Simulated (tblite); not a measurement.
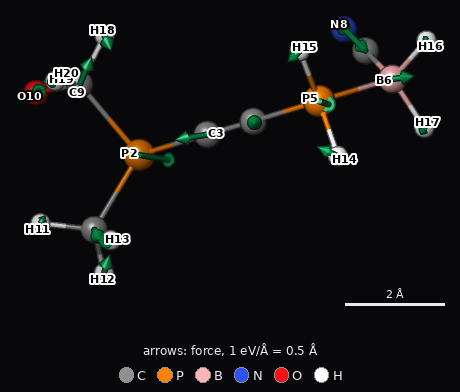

Starting geometry of C₅H₁₀BNOP₂ with the computed forces as green arrows. The picture is a ball-and-stick view, seen at a tilt.

All numbers below come from GFN2-xTB geometry optimisation, gas phase (tblite 0.8.0). 

Q: Is this structure relaxed? If not, where do the atoms go?

A: It isn't relaxed: the largest force vector, on a C atom, is 2.84 eV/Å. The final displacements have little in common with the starting forces (cosine between the two patterns 0.10). The largest move after the best rigid fit is that of the N atom, 2.40 Å. Largest moves by element: N 2.40 Å, H 1.65 Å, C 1.54 Å, P 0.73 Å, O 0.63 Å, B 0.59 Å. Some distances before and after: C–P 1.808 → 1.765 Å, C–H 1.131 → 1.089 Å, C–P 1.782 → 1.742 Å, H–O 0.996 → 0.963 Å. Among the angles between lasting bonds that change: B–P–H 106.8° → 122.2°, C–P–C 111.6° → 98.5°, C–P–C 106.8° → 94.7°. Among other motions, groups turn about C–P by about 40°, B–P by about 25°. Over 287 geometry steps the energy falls by 1.205 eV. The run took 2.8 s on 1 thread of Arm Neoverse V1 (shared host).
